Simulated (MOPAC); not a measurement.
## CH$_{5}$ClO$_{2}$Si$_{2}$ (charge +1): geometry relaxation (part 1 of 3)

The run: geometry relaxation of CH$_{5}$ClO$_{2}$Si$_{2}$, charge +1, multiplicity 2. Method and program: PM7, unrestricted, dispersion built in (MOPAC 23.2.5).

The geometry was optimised with PM7.

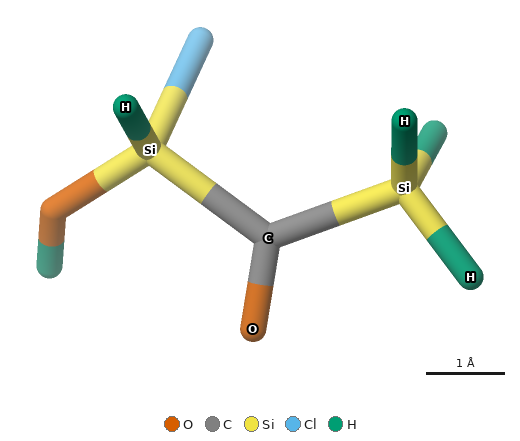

Figure 1. The input geometry (stick view, seen at a tilt). Bond lengths as drawn: Cl–Si 2.03 Å, C–O 1.21 Å, C–Si 1.90 to 1.92 Å, H–O 0.97 Å, H–Si 1.45 to 1.46 Å and O–Si 1.57 Å.

## Input (ch5clo2si2.mop)
```
PM7 DISP DOUBLET GNORM=0.05 UHF CHARGE=1 CYCLES=300 AUX(PRECISION=6) T=10M THREADS=1
CH5ClO2Si2, PM7

O 0.277430 1 -1.739879 1 0.458233 1
C 0.205229 1 -0.617758 1 0.021102 1
Si 0.482490 1 -0.310353 1 -1.828217 1
Si -0.296197 1 0.752495 1 1.269997 1
O -0.764335 1 0.148974 1 2.636988 1
Cl -1.769871 1 1.722363 1 0.272582 1
H 0.985712 1 -1.540344 1 -2.413832 1
H -0.799901 1 0.051342 1 -2.409655 1
H 1.454518 1 0.759960 1 -1.976478 1
H 0.859144 1 1.611403 1 1.502064 1
H -1.269168 1 -0.657818 1 2.815234 1
```

Machine: 1 thread of Arm Neoverse V1, 24 GiB of memory available, shared host.

Run as:
```bash
mopac ch5clo2si2.mop
```

## The program's output
```
MOPAC v23.2.5
PM7 CALCULATION RESULTS

 *  PM7        - The PM7 Hamiltonian to be used
 *  DOUBLET    - SPIN STATE DEFINED AS A DOUBLET
 *  UHF        - UNRESTRICTED HARTREE-FOCK CALCULATION
 *
 *
 *
 *                 CHARGE ON SYSTEM = +1
 *
 *
 *
 *  THREADS=1  - MULTI-THREADING NOT USED
 *  CYCLES=    - DO A MAXIMUM OF 300 STEPS
 *  GNORM      - EXIT WHEN GRADIENT NORM DROPS BELOW 0.050
 *  AUX        - OUTPUT AUXILIARY INFORMATION
 *  DISP       - PRINT DISPERSION AND HYDROGEN BOND ENERGIES
PM7 DISP DOUBLET GNORM=0.05 UHF CHARGE=1 CYCLES=300 AUX(PRECISION=6) T=10M THREADS=1
 CH5ClO2Si2, PM7

   ATOM   CHEMICAL          X               Y               Z
  NUMBER   SYMBOL      (ANGSTROMS)     (ANGSTROMS)     (ANGSTROMS)

     1       O          0.27743000  *  -1.73987900  *   0.45823300  *
     2       C          0.20522900  *  -0.61775800  *   0.02110200  *
     3      Si          0.48249000  *  -0.31035300  *  -1.82821700  *
     4      Si         -0.29619700  *   0.75249500  *   1.26999700  *
     5       O         -0.76433500  *   0.14897400  *   2.63698800  *
     6      Cl         -1.76987100  *   1.72236300  *   0.27258200  *
     7       H          0.98571200  *  -1.54034400  *  -2.41383200  *
     8       H         -0.79990100  *   0.05134200  *  -2.40965500  *
     9       H          1.45451800  *   0.75996000  *  -1.97647800  *
    10       H          0.85914400  *   1.61140300  *   1.50206400  *
    11       H         -1.26916800  *  -0.65781800  *   2.81523400  *

          CARTESIAN COORDINATES

    NO.       ATOM           X           Y           Z

     1         O          0.2774     -1.7399      0.4582
     2         C          0.2052     -0.6178      0.0211
     3        Si          0.4825     -0.3104     -1.8282
     4        Si         -0.2962      0.7525      1.2700
     5         O         -0.7643      0.1490      2.6370
     6        Cl         -1.7699      1.7224      0.2726
     7         H          0.9857     -1.5403     -2.4138
     8         H         -0.7999      0.0513     -2.4097
     9         H          1.4545      0.7600     -1.9765
    10         H          0.8591      1.6114      1.5021
    11         H         -1.2692     -0.6578      2.8152

           Empirical Formula: C H5 O2 Si2 Cl  =    11 atoms

      MOLECULAR POINT GROUP   :   C1

 DOUBLET STATE CALCULATION

          UHF CALCULATION, NO. OF ALPHA ELECTRONS =   18
                           NO. OF BETA  ELECTRONS =   17

          Geometry optimization using EF

          DIAGONAL MATRIX USED AS START HESSIAN
```

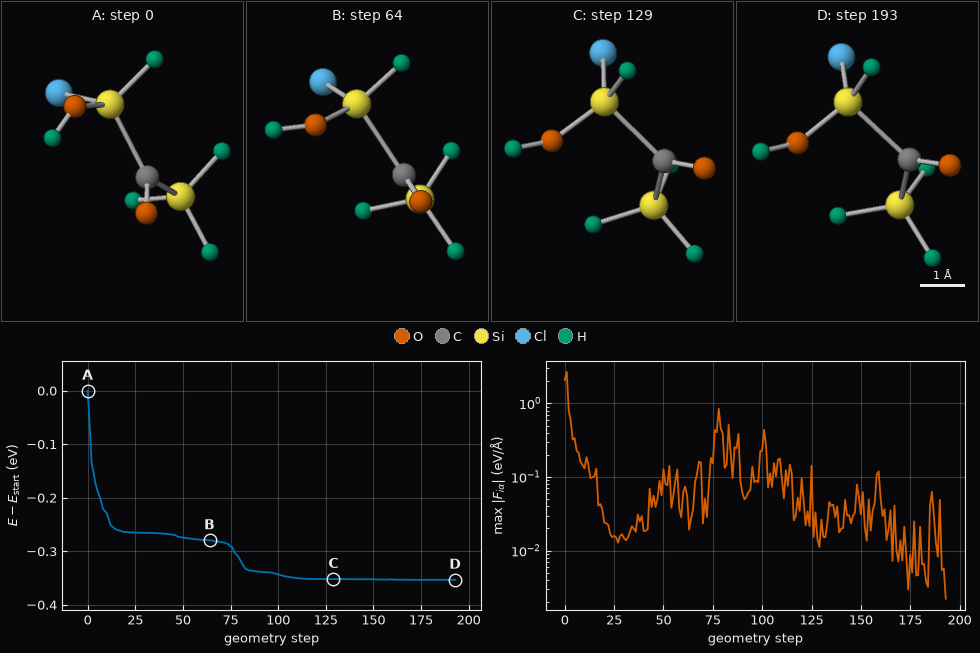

Figure 2. Frames of the relaxation (ball-and-stick view, seen at a tilt) above the curves, on which the letters mark them (steps are counted from 0).

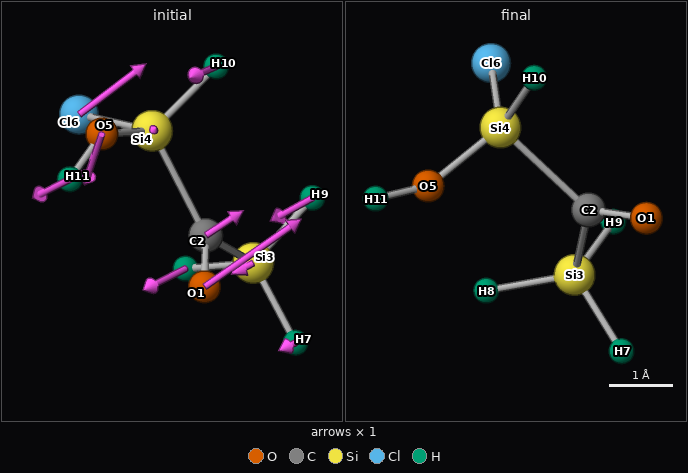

Figure 3. Before (left) and after (right) the relaxation, at one scale (ball-and-stick view, seen at a tilt). The pink arrows give the displacements, at true length. The energy falls by 0.353 eV in 193 geometry steps. Largest force component: 2.1 eV/Å at the start, 0.0022 eV/Å at the end. The largest move after the best rigid fit is that of O1, 1.92 Å. Largest moves by element: O 1.92 Å, Cl 1.37 Å, H 1.20 Å, C 0.75 Å, Si 0.42 Å. Distances before and after: C2–Si3 1.895 → 1.963 Å, C2–Si4 1.921 → 1.981 Å, O5–H11 0.968 → 1.019 Å, Si4–O5 1.566 → 1.518 Å. Among the angles that change: Si4–O5–H11 129.6° → 149.0°, C2–Si4–O5 111.8° → 100.1°, O5–Si4–H10 109.0° → 117.9°. (Atoms are counted from 1 in the order of the input.)

```
 CYCLE:     1 TIME:   0.016 TIME LEFT: 10.00M  GRAD.:    86.984 HEAT:  53.38987
 CYCLE:     2 TIME:   0.023 TIME LEFT: 10.00M  GRAD.:    92.508 HEAT:  52.01106
 CYCLE:     3 TIME:   0.012 TIME LEFT: 10.00M  GRAD.:    35.412 HEAT:  50.32387
 CYCLE:     4 TIME:   0.012 TIME LEFT: 10.00M  GRAD.:    28.491 HEAT:  49.90708
 CYCLE:     5 TIME:   0.008 TIME LEFT: 10.00M  GRAD.:    16.937 HEAT:  49.44117
 CYCLE:     6 TIME:   0.008 TIME LEFT: 10.00M  GRAD.:    15.302 HEAT:  49.12495
 CYCLE:     7 TIME:   0.008 TIME LEFT: 10.00M  GRAD.:    13.917 HEAT:  48.90106
 CYCLE:     8 TIME:   0.008 TIME LEFT: 10.00M  GRAD.:    12.535 HEAT:  48.63534
 CYCLE:     9 TIME:   0.008 TIME LEFT: 10.00M  GRAD.:     8.277 HEAT:  48.32378
 CYCLE:    10 TIME:   0.008 TIME LEFT: 10.00M  GRAD.:     8.797 HEAT:  48.20634
[... 174 lines of further cycles ...]
 CYCLE:   185 TIME:   0.008 TIME LEFT:  9.97M  GRAD.:     0.163 HEAT:  45.24557
 CYCLE:   186 TIME:   0.012 TIME LEFT:  9.97M  GRAD.:     2.143 HEAT:  45.24816
 CYCLE:   187 TIME:   0.008 TIME LEFT:  9.97M  GRAD.:     3.118 HEAT:  45.24868
 CYCLE:   188 TIME:   0.008 TIME LEFT:  9.97M  GRAD.:     1.370 HEAT:  45.24638
 CYCLE:   189 TIME:   0.008 TIME LEFT:  9.97M  GRAD.:     0.796 HEAT:  45.24677
 CYCLE:   190 TIME:   0.008 TIME LEFT:  9.97M  GRAD.:     0.417 HEAT:  45.24606
 CYCLE:   191 TIME:   0.012 TIME LEFT:  9.97M  GRAD.:     3.148 HEAT:  45.24973
 CYCLE:   192 TIME:   0.008 TIME LEFT:  9.97M  GRAD.:     0.338 HEAT:  45.24561
 CYCLE:   193 TIME:   0.012 TIME LEFT:  9.97M  GRAD.:     0.340 HEAT:  45.24627
 CYCLE:   194 TIME:   0.008 TIME LEFT:  9.97M  GRAD.:     0.109 HEAT:  45.24583

 HEAT OF FORMATION IS ESSENTIALLY STATIONARY

 -------------------------------------------------------------------------------
 PM7 DISP DOUBLET GNORM=0.05 UHF CHARGE=1 CYCLES=300 AUX(PRECISION=6) T=10M THREADS=1
 CH5ClO2Si2, PM7

     GEOMETRY OPTIMISED USING EIGENVECTOR FOLLOWING (EF).
     SCF FIELD WAS ACHIEVED

                              PM7 CALCULATION

          FINAL HEAT OF FORMATION =         45.24583 KCAL/MOL =     189.30854 KJ/MOL

          TOTAL ENERGY            =     -28702.77003 KCAL/MOL = ELECTRONIC ENERGY + CORE-CORE REPULSION
          ENERGY OF ATOMS         =      28748.46421 KCAL/MOL
                              SUM =         45.69418 KCAL/MOL
          DISPERSION ENERGY       =         -0.65236 KCAL/MOL
          MM CORR. FOR Si-O-H     =          0.20401 KCAL/MOL
                              SUM =         45.24583 KCAL/MOL = FINAL HEAT OF FORMATION

          TOTAL ENERGY            =      -1244.66991 EV
          ELECTRONIC ENERGY       =      -3977.77091 EV
          CORE-CORE REPULSION     =       2733.10100 EV
          COSMO AREA              =        159.29 SQUARE ANGSTROMS
          COSMO VOLUME            =        161.39 CUBIC ANGSTROMS

          GRADIENT NORM           =          0.10887          =       0.03283 PER ATOM
          IONIZATION POTENTIAL    =         15.113987 EV
          ALPHA SOMO LUMO (EV)    =        -15.114 -5.912
          BETA  SOMO LUMO (EV)    =        -15.954 -7.602
          NO. OF ALPHA ELECTRONS  =         18
          NO. OF BETA  ELECTRONS  =         17
          MOLECULAR WEIGHT        =        140.6733         POINT GROUP:  C1

          MOLECULAR DIMENSIONS (Angstroms)

            Atom       Atom       Distance
            H    11    H     9     5.48473
           Cl     6    H     7     4.71266
            O     1    H     8     3.83410

          SCF CALCULATIONS        =        231

          WALL-CLOCK TIME         =      1.848 SECONDS
          COMPUTATION TIME        =      1.821 SECONDS

   ATOM   CHEMICAL          X               Y               Z
  NUMBER   SYMBOL      (ANGSTROMS)     (ANGSTROMS)     (ANGSTROMS)

     1       O          1.64569161  *  -0.87484756  *   0.42062183  *
     2       C          0.59075535  *  -0.44062334  *   0.11752902  *
     3      Si         -0.19701879  *  -0.70950313  *  -1.66051965  *
     4      Si         -0.46165944  *   0.61182742  *   1.42528841  *
     5       O         -1.61803208  *  -0.34148187  *   1.66648695  *
     6      Cl         -0.90248944  *   2.24715025  *   0.39486523  *
     7       H          0.42005788  *  -1.94476318  *  -2.12808634  *
     8       H         -1.64684322  *  -0.81295210  *  -1.54989881  *
     9       H          0.24885670  *   0.46855731  *  -2.39638044  *
    10       H          0.45555523  *   0.87532256  *   2.54147442  *
    11       H         -2.31224180  *  -0.72836483  *   2.30366273  *

                             CARTESIAN COORDINATES

   1    O        1.645691606    -0.874847561     0.420621832
   2    C        0.590755349    -0.440623337     0.117529022
   3   Si       -0.197018790    -0.709503130    -1.660519653
   4   Si       -0.461659436     0.611827415     1.425288414
   5    O       -1.618032082    -0.341481870     1.666486952
   6   Cl       -0.902489436     2.247150246     0.394865230
   7    H        0.420057881    -1.944763179    -2.128086336
   8    H       -1.646843216    -0.812952096    -1.549898807
   9    H        0.248856698     0.468557307    -2.396380439
  10    H        0.455555226     0.875322559     2.541474415
  11    H       -2.312241804    -0.728364830     2.303662732

           Empirical Formula: C H5 O2 Si2 Cl  =    11 atoms

      MOLECULAR POINT GROUP   :   C1

          ALPHA EIGENVALUES
 -40.35321 -35.04597 -30.54187 -28.83331 -24.01893 -23.59612 -22.12750 -21.14998
 -20.40806 -20.11823 -19.74935 -18.46378 -17.72893 -17.68311 -17.24004 -16.31194
 -15.99699 -15.11399  -5.91215  -5.44430  -4.71629  -4.55506  -3.72282  -2.46512
  -2.32451  -1.73426  -0.35556   1.51905   2.30567  15.32076  15.35852  16.00306
  16.17830  16.28685  16.97008  17.34753  17.85423  18.26991  19.36973  64.27870
  64.32209  64.53450  64.79428  64.82242

           BETA EIGENVALUES
 -38.52289 -34.94540 -30.35286 -28.22817 -23.74877 -23.16068 -21.54536 -20.71806
 -20.18955 -19.70500 -19.37572 -18.17179 -17.70757 -17.62039 -17.21344 -16.07976
 -15.95405  -7.60223  -5.67705  -5.06337  -4.63757  -4.01274  -3.42444  -2.40956
  -2.32273  -1.17910  -0.34959   1.55316   2.32876  15.35968  15.39031  16.02395
  16.20211  16.29956  17.03665  17.39696  17.92112  18.29951  19.39762  64.28913
  64.33420  64.53733  64.80580  64.83162

              NET ATOMIC CHARGES AND DIPOLE CONTRIBUTIONS

  ATOM NO.   TYPE          CHARGE      No. of ELECS.   s-Pop       p-Pop       d-Pop
    1          O           0.055879        5.9441     1.87722     4.06691
    2          C           0.067547        3.9325     1.30711     2.62535
    3         Si           0.204301        3.7957     0.95922     2.71787     0.11861
    4         Si           0.487771        3.5122     0.83479     2.38023     0.29721
    5          O          -0.676611        6.6766     1.63486     5.04175
    6         Cl          -0.022092        7.0221     1.97989     5.03824     0.00396
    7          H           0.086662        0.9133     0.91334
    8          H           0.088043        0.9120     0.91196
    9          H           0.086635        0.9134     0.91336
   10          H           0.142889        0.8571     0.85711
   11          H           0.478977        0.5210     0.52102
 DIPOLE           X         Y         Z       TOTAL
 POINT-CHG.     0.852    -2.510    -0.490     2.696
 HYBRID        -0.262    -0.968     0.583     1.160
 SUM            0.590    -3.478     0.093     3.529

          ATOMIC ORBITAL ELECTRON POPULATIONS

     Atom    s        px        py        pz      x^2-y^2     xz        z^2       yz        xy
    1  O   1.87722   1.28335   1.36048   1.42307
    2  C   1.30711   0.88926   0.74744   0.98864
    3 Si   0.95922   1.04331   1.08862   0.58595   0.02670   0.02109   0.03301   0.02317   0.01465
    4 Si   0.83479   0.73518   0.72180   0.92325   0.06214   0.06786   0.04147   0.04920   0.07653
    5  O   1.63486   1.60481   1.71370   1.72324
    6 Cl   1.97989   1.86776   1.45556   1.71492   0.00098   0.00027   0.00038   0.00147   0.00086
    7  H   0.91334
    8  H   0.91196
    9  H   0.91336
   10  H   0.85711
   11  H   0.52102

                    (SZ)    =    0.500000
                    (S**2)  =    0.760934

          ATOMIC ORBITAL SPIN POPULATIONS

    Atom   Total    s     px     py     pz   x^2-y^2  xz     z^2    yz     xy
         Atomic
    1  O  0.5673  0.015  0.016  0.127  0.409
    2  C  0.0770 -0.018 -0.031 -0.008  0.134
    3 Si  0.1547  0.009  0.013  0.004  0.130 -0.000 -0.000 -0.001 -0.000  0.000
    4 Si  0.1636  0.016  0.025  0.048  0.074 -0.000  0.000 -0.000 -0.000  0.000
    5  O  0.0280  0.003  0.003  0.016  0.006
    6 Cl  0.0186  0.000  0.005  0.006  0.007 -0.000  0.000 -0.000  0.000 -0.000
    7  H -0.0015 -0.002
    8  H -0.0026 -0.003
    9  H -0.0033 -0.003
   10  H -0.0034 -0.003
   11  H  0.0017  0.002

 *                    *
 * JOB ENDED NORMALLY *
 *                    *

 TOTAL JOB TIME:             1.85 SECONDS

 == MOPAC DONE ==
```

## Trajectory as extended XYZ (Å, eV, eV/Å), 44 of the 194 frames kept, from step=0 to step=193
```
11
Properties=species:S:1:pos:R:3:forces:R:3 step=0 energy=2.31520
O     0.2774   -1.7399    0.4582   -0.0386   1.3303  -0.5416
C     0.2052   -0.6178    0.0211    0.1167  -2.0805   0.9650
Si    0.4825   -0.3104   -1.8282    0.1868   0.2605  -0.9795
Si   -0.2962    0.7525    1.2700   -1.2898   0.8919   0.8414
O    -0.7643    0.1490    2.6370    0.6522   0.0936  -1.1010
Cl   -1.7699    1.7224    0.2726    0.5507  -0.4221   0.2691
H     0.9857   -1.5403   -2.4138    0.0369  -0.1691   0.0549
H    -0.7999    0.0513   -2.4097   -0.1659   0.0233   0.0448
H     1.4545    0.7600   -1.9765    0.0879   0.1105   0.0683
H     0.8591    1.6114    1.5021    0.2436   0.0729  -0.0094
H    -1.2692   -0.6578    2.8152   -0.3807  -0.1113   0.3881
11
Properties=species:S:1:pos:R:3:forces:R:3 step=4 energy=2.14397
O     0.2766   -1.7462    0.4743    0.0579  -0.2613   0.1420
C     0.2036   -0.6541    0.0389   -0.0452   0.3176  -0.1287
Si    0.4880   -0.3036   -1.8694    0.0781   0.0036  -0.0382
Si   -0.3294    0.8053    1.3022   -0.1628  -0.0958  -0.0641
O    -0.7443    0.1169    2.6043    0.3228  -0.0945  -0.1429
Cl   -1.7558    1.7148    0.2720   -0.0351   0.0055  -0.0627
H     0.9884   -1.5616   -2.4103   -0.0005  -0.0145   0.0415
H    -0.8137    0.0537   -2.4071   -0.1080   0.0172   0.0140
H     1.4626    0.7713   -1.9689    0.0412   0.0493   0.0368
H     0.8713    1.6147    1.5012    0.1185   0.0502   0.0183
H    -1.2862   -0.6452    2.8580   -0.2669   0.0225   0.1840
11
Properties=species:S:1:pos:R:3:forces:R:3 step=9 energy=2.09043
O     0.2731   -1.7225    0.5065    0.0373  -0.0560  -0.0197
C     0.1851   -0.6437    0.0336    0.0296  -0.0952   0.0661
Si    0.4897   -0.2915   -1.8490   -0.0607  -0.0251  -0.1407
Si   -0.3630    0.8020    1.2862    0.1176  -0.0483   0.0429
O    -0.6466    0.0154    2.5659   -0.1454  -0.0311   0.0457
Cl   -1.7604    1.7348    0.2417   -0.0840  -0.0302   0.1014
H     0.9864   -1.5659   -2.3566    0.0040   0.0364  -0.0339
H    -0.8326    0.0557   -2.3653    0.0767   0.0005  -0.0275
H     1.4710    0.7810   -1.9238    0.0044   0.0271  -0.0257
H     0.8629    1.5843    1.4738    0.0556   0.0778  -0.0064
H    -1.3811   -0.5126    2.9444   -0.0351   0.1441  -0.0021
11
Properties=species:S:1:pos:R:3:forces:R:3 step=13 energy=2.06111
O     0.2843   -1.7499    0.4988    0.0283   0.0050  -0.0525
C     0.1945   -0.6699    0.0298    0.0126   0.0889  -0.0416
Si    0.5022   -0.2942   -1.8674    0.0212   0.0318   0.0151
Si   -0.3397    0.7919    1.2800   -0.0422   0.0139  -0.0370
O    -0.6713    0.0312    2.5663   -0.0965  -0.0203   0.0178
Cl   -1.7810    1.7271    0.2913   -0.0120  -0.0559  -0.0046
H     1.0012   -1.5485   -2.4107    0.0438  -0.0463   0.0085
H    -0.7941    0.0598   -2.4281   -0.0524   0.0228   0.0353
H     1.4772    0.7896   -1.9393   -0.0234  -0.0349   0.0290
H     0.8620    1.6173    1.4445    0.0864  -0.0498  -0.0017
H    -1.4857   -0.3258    2.9843    0.0341   0.0447   0.0318
```
